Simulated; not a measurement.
# SiC (CsCl type): from bands to localised orbitals, part 2 of 2

Where do the localised orbitals of SiC (CsCl type) sit, how far are they spread, and how do the settings change that? Plan: PBE, anion s p, 6×6×6; PBE, anion s p, 4×4×4; PBE, anion s p, 8×8×8; PBE, anion p, 6×6×6; PBE, all s p, disentangled, 6×6×6; r2SCAN, anion s p, 6×6×6; r2SCAN, all s p, disentangled, 6×6×6 (level, trial orbitals, Wannier mesh).

Plane waves, PAW.

**6. PBE, all s p, disentangled, 6×6×6**

File input.yaml:

```yaml
crystal:
  lattice:
    - [2.620122866, 0.0, 0.0]
    - [0.0, 2.620122866, 0.0]
    - [0.0, 0.0, 2.620122866]
  atoms:
    - { symbol: Si, position: [0.0, 0.0, 0.0] }
    - { symbol: C, position: [0.5, 0.5, 0.5] }
kpoints:
  mp_grid: { grid: [8, 8, 8] }
  band_path:
    path:
      - [[0.0, 0.0, 0.0], [-9.969527475217e-51, 0.5, 1.225088824007e-35], [0.5, 0.5, -4.287810884024e-35], [0.0, 0.0, 0.0], [0.5, 0.5, 0.5], [-9.969527475217e-51, 0.5, 1.225088824007e-35]]
      - [[0.5, 0.5, 0.5], [0.5, 0.5, -4.287810884024e-35]]
    npoints: 10
hamiltonian:
  xc: pbe
scf:
  occupations: { method: fermi_dirac, width: 0.02 }
  n_extra_bands: 8
output:
  forces: false
  stress: false
  eigenvalues: true
  wannier:
    kmesh: [6, 6, 6]
    projections:
      - { species: C, l: s, shell: 2 }
      - { species: C, l: p, shell: 2 }
      - { species: Si, l: s, shell: 3 }
      - { species: Si, l: p, shell: 3 }
    minimise: true
    write_hr: true
    conv_tol: 1.0e-08
    max_iter: 3000
    disentanglement: { window: [-11.81, 30.19], frozen_window: [6.19, 15.69] }
```

Started as:

```console
$ dft run input.yaml --threads 4 --pin off --max-ram 3686MiB --backend cpu --events-out ev --progress --plain --runs-dir out
```

Output (excerpt; [...] marks lines left out):

```text
Warning: RAYON_NUM_THREADS=4 ignored (pool sized by the plan → 4); use --threads N
scf.n_extra_bands = 8 over 4 filled bands (N_el = 8.0): the run solves 12 bands
[...]
Pseudopotentials: kind: paw
Pseudopotential: Si, paw, valence charge 4, recommended cutoff 420 eV (normal), Si.paw
Pseudopotential: C, paw, valence charge 4, recommended cutoff 420 eV (normal), C.paw
Functional definition: PBE
[...]
Crystal: 2 atoms, lattice volume = 17.987 Å³
Basis set: ecut = 420 eV, 365 PW (Γ)
Bands: 12, of which v1, the nominal top of the filled ones, is band 4 counted from 1 (3 counted from 0)
Symmetry: 48 space group operations
Space group: Pm-3m (ITA 221), of the structure as read, at distance tolerance 2.6e-5 Å
k-points: 35 of 512
[...]
SCF iter   1: F=—  HF=-883.035688 eV  |F-HF|=—  |Δ(HF+E_count)|=         —  Δρ=1.44e-2  dr2=4.92e-2  ethr=1.77e-3  ⟨swp⟩=5.5  Hψ=2636  notcnv=0  defer=1
[...]
NSCF: frozen V_eff on 23 k-points
the Wannier pass solved 23 of the 216 points of its mesh, and has the states at the others by symmetry: states obtained by the crystal's operations at points that were solved too leave a residual of 3.19e-13 eV (read by the count's bands and the next), within 4.76e-6 eV
SCF converged after 6 iterations
Free energy (F): -883.021930 eV
[...]
E sigma→0 (E₀):  -883.021521 eV
Entropy (-TS):   -0.000819 eV (-0.410 meV/atom)
Fermi energy:    13.147912 eV
[...]
--- Band table (eV; the first three rows and the last of 35) ---
  k-point 0: bands = ["-4.6770", "11.9727", "11.9727", "11.9727", "14.9023", "18.0310", "18.0310", "26.1830", "26.1830", "26.1830", "33.3812", "33.3812"]
[...]
Wannier search: line search 1 of at most 3000: gauge-dependent spread (as the search counts it) 3.7129661 Å², largest recent change 1.2e0 Å² and fall left 4.1e-3 Å² against conv_tol 1.0e-8 Å², 0 stops escaped
WARN: <dir> 144 periodic images of 144 elements of H(R) lie 4.88e-4 to 1.95e-3 Å beyond their element's nearest image, near the 9.77e-4 Å window within which an element is shared among its images; whether they share it moves the interpolated H(k) by 1.4e-2 eV (Frobenius norm, root mean [...]
```

Wall time 1.5 s (4 threads of Intel Xeon Platinum 8259CL at 2.50GHz (Skylake/Cascade Lake), shared host); peak memory 0.34 GiB.

The windows are typed on the program's own energy scale, on which the last band filled by count tops at 14.27 eV (the bands overlap, so it is not filled everywhere).

The head of wannier.spreads.toml:

```toml
omega_i_ang2 = 6.995386933073576
omega_d_ang2 = 0.01096157371119637
omega_od_ang2 = 2.084715380037105
omega_total_ang2 = 9.091063886821876
least_projectability = 0.8257908121055567
b_vectors_match_mmn = true
n_iter = 72
converged = true
rejected_fitted_steps = 0
dis_converged = true
dis_n_iter = 48
dis_n_moved = 0
dis_level_miss = 0.011447418670141854
```

The functions (centres in Å, on-site energies from the highest level of the last filled band):

```csv
n,x,y,z,spread (Å²),on-site (eV),nearest atoms,distance (Å)
1,1.703,1.232,1.232,0.849,-3.352,C2,0.41
2,1.233,1.232,1.703,0.849,-3.352,C2,0.41
3,1.074,1.074,1.074,0.845,-3.406,C2,0.41
4,1.232,1.703,1.233,0.849,-3.352,C2,0.41
5,-0.323,-0.323,-0.323,1.412,0.138,Si1,0.56
6,-0.094,-0.094,0.532,1.429,0.480,Si1,0.55
7,0.532,-0.094,-0.094,1.429,0.479,Si1,0.55
8,-0.094,0.532,-0.094,1.429,0.479,Si1,0.55
```

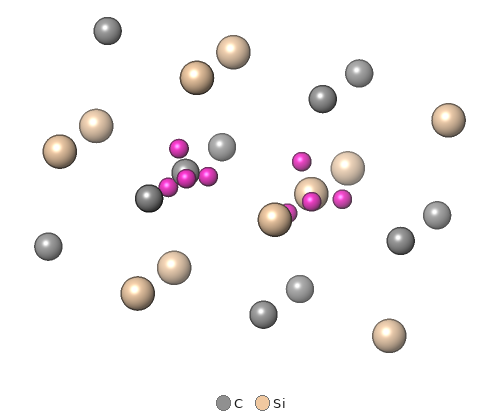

The centres of one cell as small magenta balls, with the atoms within 3.1 Å of them; no cell is drawn.

The largest hoppings ⟨m, 0|H|n, R⟩, one of each Hermitian pair (signs follow the phases of the functions):

```csv
m,n,R,distance (Å),t (eV)
1,3,0 0 0,0.67,2.294
3,4,0 0 0,0.67,2.294
2,3,0 0 0,0.67,2.294
1,8,1 0 0,1.71,-2.288
1,6,1 0 0,1.71,-2.288
4,6,0 1 0,1.71,-2.287
2,7,0 0 1,1.71,-2.287
4,7,0 1 0,1.71,-2.287
2,8,0 0 1,1.71,-2.286
1,4,0 0 0,0.67,-2.261
1,2,0 0 0,0.67,-2.261
2,4,0 0 0,0.67,-2.261
5,7,0 0 0,0.91,-2.255
5,8,0 0 0,0.91,-2.255
```

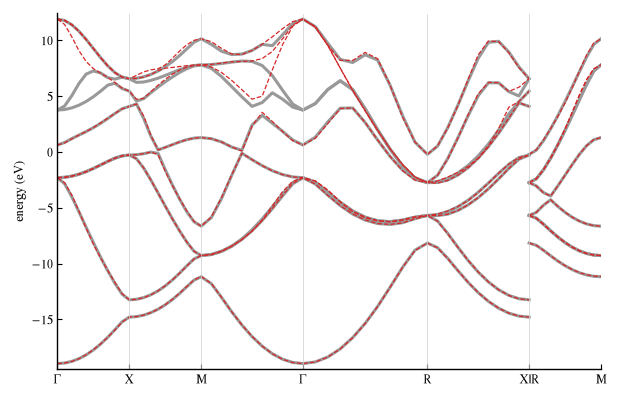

Computed bands near the Fermi level, where this level leaves no gap (grey) and the bands interpolated from the model (red, dashed), from the highest level of the last filled band. Only the window of the computed bands is shown.

Along the path each interpolated band stays within 0.04, 0.14, 0.20, 0.18, 0.27, 1.74, 0.78, 0.44 eV of the nearest computed level, from the lowest band up; bands outside the frozen window needn't match, and between the mesh's points a coarse mesh lets the others stray too.

Misses of an eV or more mean that the model does not follow those bands.

**7. r2SCAN, anion s p, 6×6×6**

Edit input.yaml of step 6 so:

```diff
@@ -16,6 +16,6 @@
 hamiltonian:
-  xc: pbe
+  xc: r2scan
 scf:
   occupations: { method: fermi_dirac, width: 0.02 }
-  n_extra_bands: 8
+  n_extra_bands: 6
 output:
@@ -26,7 +26,3 @@
     kmesh: [6, 6, 6]
-    projections:
-      - { species: C, l: s, shell: 2 }
-      - { species: C, l: p, shell: 2 }
-      - { species: Si, l: s, shell: 3 }
-      - { species: Si, l: p, shell: 3 }
+    projections: [{ species: C, l: s, shell: 2 }, { species: C, l: p, shell: 2 }]
     minimise: true
@@ -35,2 +31,5 @@
     max_iter: 3000
-    disentanglement: { window: [-11.81, 30.19], frozen_window: [6.19, 15.69] }
+  write_density: true
+  write_potential: true
+  elf: true
+  volumetric_format: npy
```

Started as:

```console
$ dft run input.yaml --threads 4 --pin off --max-ram 3686MiB --backend cpu --events-out ev --progress --plain --runs-dir out
```

Output (excerpt; [...] marks lines left out):

```text
Warning: RAYON_NUM_THREADS=4 ignored (pool sized by the plan → 4); use --threads N
scf.n_extra_bands = 6 over 4 filled bands (N_el = 8.0): the run solves 10 bands
[...]
[... 1 set-up line as earlier in the session ...]
Pseudopotential: Si, paw, valence charge 4, recommended cutoff 500 eV (meta_gga), Si.paw
Pseudopotential: C, paw, valence charge 4, recommended cutoff 500 eV (meta_gga), C.paw
Functional definition: r2SCAN
[...]
Crystal: 2 atoms, lattice volume = 17.987 Å³
Basis set: ecut = 500 eV, 461 PW (Γ), exchange–correlation on 80×80×80 points (64 copies of the dense FFT grid, shifted against one another)
Bands: 10, of which v1, the nominal top of the filled ones, is band 4 counted from 1 (3 counted from 0)
[... 2 set-up lines as earlier in the session ...]
k-points: 35 of 512
[...]
NSCF: frozen V_eff on 23 k-points
the Wannier pass solved 23 of the 216 points of its mesh, and has the states at the others by symmetry: states obtained by the crystal's operations at points that were solved too leave a residual of 3.69e-13 eV (read by the count's bands and the next), within 4.76e-6 eV
SCF converged after 6 iterations
Free energy (F): -886.666394 eV
[...]
E sigma→0 (E₀):  -886.665739 eV
Entropy (-TS):   -0.001311 eV (-0.656 meV/atom)
Fermi energy:    13.164326 eV
[...]
--- Band table (eV; the first three rows and the last of 35) ---
  k-point 0: bands = ["-5.7530", "11.9163", "11.9163", "11.9163", "15.1434", "18.2854", "18.2854", "27.2488", "27.2488", "27.2488"]
[...]
Wannier search: line search 1 of at most 3000: gauge-dependent spread (as the search counts it) 1.8848113 Å², largest recent change 2.2e-1 Å² and fall left 8.5e-4 Å² against conv_tol 1.0e-8 Å², 0 stops escaped
```

Wall time 1.2 s (4 threads of Intel Xeon Platinum 8259CL at 2.50GHz (Skylake/Cascade Lake), shared host); peak memory 0.36 GiB.

wannier.win names the bands that the functions span: combinations of 1-5 (counted from 1; 4 are filled by count, though the bands overlap). Combinations are drawn from entangled bands, so such a model needn't follow any one band.

The head of wannier.spreads.toml:

```toml
omega_i_ang2 = 4.865262090646723
omega_d_ang2 = 0.0018664863762151917
omega_od_ang2 = 1.1353377969287977
omega_total_ang2 = 6.002466373951736
least_projectability = 0.7495582316355429
b_vectors_match_mmn = true
n_iter = 40
converged = true
rejected_fitted_steps = 0
```

The functions (centres in Å, on-site energies from the highest level of the last filled band):

```csv
n,x,y,z,spread (Å²),on-site (eV),nearest atoms,distance (Å)
1,1.017,1.017,1.017,1.452,-8.451,C2,0.51
2,1.226,1.226,1.775,1.517,-7.976,C2,0.48
3,1.775,1.226,1.226,1.517,-7.976,C2,0.48
4,1.226,1.775,1.226,1.517,-7.976,C2,0.48
```

Along the path each interpolated band stays within 0.10, 0.20, 0.26, 0.14 eV of the nearest computed level, from the lowest band up.

**8. r2SCAN, all s p, disentangled, 6×6×6**

Edit input.yaml of step 7 so:

```diff
@@ -19,3 +19,3 @@
   occupations: { method: fermi_dirac, width: 0.02 }
-  n_extra_bands: 6
+  n_extra_bands: 8
 output:
@@ -26,3 +26,7 @@
     kmesh: [6, 6, 6]
-    projections: [{ species: C, l: s, shell: 2 }, { species: C, l: p, shell: 2 }]
+    projections:
+      - { species: C, l: s, shell: 2 }
+      - { species: C, l: p, shell: 2 }
+      - { species: Si, l: s, shell: 3 }
+      - { species: Si, l: p, shell: 3 }
     minimise: true
@@ -31,5 +35,2 @@
     max_iter: 3000
-  write_density: true
-  write_potential: true
-  elf: true
-  volumetric_format: npy
+    disentanglement: { window: [-11.73, 30.27], frozen_window: [6.27, 15.77] }
```

Started as:

```console
$ dft run input.yaml --threads 4 --pin off --max-ram 3686MiB --backend cpu --events-out ev --progress --plain --runs-dir out
```

Output (excerpt; [...] marks lines left out):

```text
Warning: RAYON_NUM_THREADS=4 ignored (pool sized by the plan → 4); use --threads N
scf.n_extra_bands = 8 over 4 filled bands (N_el = 8.0): the run solves 12 bands
[...]
[... 4 set-up lines as earlier in the session ...]
[...]
Crystal: 2 atoms, lattice volume = 17.987 Å³
Basis set: ecut = 500 eV, 461 PW (Γ), exchange–correlation on 80×80×80 points (64 copies of the dense FFT grid, shifted against one another)
Bands: 12, of which v1, the nominal top of the filled ones, is band 4 counted from 1 (3 counted from 0)
[... 2 set-up lines as earlier in the session ...]
k-points: 35 of 512
[...]
SCF iter   1: F=—  HF=-886.629065 eV  |F-HF|=—  |Δ(HF+E_count)|=         —  Δρ=1.56e-2  dr2=4.04e-2  dr2_τ=4.01e-2  ethr=1.77e-3  ⟨swp⟩=5.9  Hψ=2686  notcnv=0  defer=1
[...]
NSCF: frozen V_eff on 23 k-points
the Wannier pass solved 23 of the 216 points of its mesh, and has the states at the others by symmetry: states obtained by the crystal's operations at points that were solved too leave a residual of 3.96e-13 eV (read by the count's bands and the next), within 4.76e-6 eV
SCF converged after 6 iterations
Free energy (F): -886.666394 eV
[...]
E sigma→0 (E₀):  -886.665739 eV
Entropy (-TS):   -0.001311 eV (-0.656 meV/atom)
Fermi energy:    13.164325 eV
[...]
--- Band table (eV; the first three rows and the last of 35) ---
  k-point 0: bands = ["-5.7530", "11.9163", "11.9163", "11.9163", "15.1434", "18.2854", "18.2854", "27.2488", "27.2488", "27.2488", "34.5300", "34.5300"]
[...]
Wannier search: line search 1 of at most 3000: gauge-dependent spread (as the search counts it) 3.8758740 Å², largest recent change 1.2e0 Å² and fall left 4.4e-3 Å² against conv_tol 1.0e-8 Å², 0 stops escaped
WARN: <dir> 214 periodic images of 214 elements of H(R) lie 4.88e-4 to 1.95e-3 Å beyond their element's nearest image, near the 9.77e-4 Å window within which an element is shared among its images; whether they share it moves the interpolated H(k) by 3.0e-2 eV (Frobenius norm, root mean [...]
```

It took 1.9 s on 4 threads of Intel Xeon Platinum 8259CL at 2.50GHz (Skylake/Cascade Lake), shared host; peak memory 0.38 GiB.

The windows are typed on the program's own energy scale, on which the last band filled by count tops at 14.36 eV (the bands overlap, so it is not filled everywhere).

The head of wannier.spreads.toml:

```toml
omega_i_ang2 = 7.427358486030016
omega_d_ang2 = 0.012512312176103513
omega_od_ang2 = 2.2128301948806413
omega_total_ang2 = 9.65270099308676
least_projectability = 0.8127561520067834
b_vectors_match_mmn = true
n_iter = 65
converged = true
rejected_fitted_steps = 0
dis_converged = true
dis_n_iter = 47
dis_n_moved = 0
dis_level_miss = 0.009134783581779648
```

The functions (centres in Å, on-site energies from the highest level of the last filled band):

```csv
n,x,y,z,spread (Å²),on-site (eV),nearest atoms,distance (Å)
1,1.706,1.231,1.232,0.905,-3.573,C2,0.41
2,1.231,1.232,1.706,0.905,-3.573,C2,0.41
3,1.073,1.073,1.072,0.899,-3.624,C2,0.41
4,1.232,1.706,1.231,0.905,-3.573,C2,0.41
5,-0.328,-0.328,-0.328,1.495,0.257,Si1,0.57
6,-0.096,-0.096,0.543,1.514,0.593,Si1,0.56
7,0.543,-0.096,-0.096,1.514,0.593,Si1,0.56
8,-0.096,0.543,-0.096,1.514,0.593,Si1,0.56
```

Along the path each interpolated band stays within 0.08, 0.15, 0.22, 0.20, 0.37, 1.93, 0.89, 0.58 eV of the nearest computed level, from the lowest band up; bands outside the frozen window needn't match, and between the mesh's points a coarse mesh lets the others stray too.

Misses of an eV or more mean that the model does not follow those bands.

**9. Comparison**

```csv
run,functions,total spread (Å²),invariant part (Å²),mean spread (Å²),largest miss of a band (eV),time
"PBE, anion s p, 6×6×6",4,5.954,4.823,1.489,0.27,0.78 s
"PBE, anion s p, 4×4×4",4,4.991,3.950,1.248,0.51,0.61 s
"PBE, anion s p, 8×8×8",4,6.507,5.349,1.627,0.13,1.2 s
"PBE, anion p, 6×6×6",3,7.566,6.881,2.522,7.20,0.64 s
"PBE, all s p, disentangled, 6×6×6",8,9.091,6.995,1.136,1.74,1.5 s
"r2SCAN, anion s p, 6×6×6",4,6.002,4.865,1.501,0.26,1.2 s
"r2SCAN, all s p, disentangled, 6×6×6",8,9.653,7.427,1.207,1.93,1.9 s
```

**10. Outcome**

What follows sums up all 2 parts.

```
                                          quantity                                 value
               total spread, PBE, anion s p, 6×6×6              5.95 Å² over 4 functions
               total spread, PBE, anion s p, 4×4×4              4.99 Å² over 4 functions
               total spread, PBE, anion s p, 8×8×8              6.51 Å² over 4 functions
                 total spread, PBE, anion p, 6×6×6              7.57 Å² over 3 functions
   total spread, PBE, all s p, disentangled, 6×6×6              9.09 Å² over 8 functions
            total spread, r2SCAN, anion s p, 6×6×6              6.00 Å² over 4 functions
total spread, r2SCAN, all s p, disentangled, 6×6×6              9.65 Å² over 8 functions
                          centres of the first set  0.48 to 0.51 Å from the nearest atom
```

What this shows: With PBE, anion s p, 6×6×6 the 4 functions move off the atoms, with a mean spread of 1.49 Å²; 81 % of the total is gauge invariant. The total spread goes from 4.99 Å² on 4×4×4 to 6.51 Å² on 8×8×8: finite differences in k understate it on coarse meshes, while the largest miss of a band goes from 0.51 to 0.13 eV. On one set and mesh the functional gives 5.95 (PBE), 6.00 (r2SCAN) Å². The disentangled models miss some band by up to 1.9 eV, which may lie outside their frozen windows.
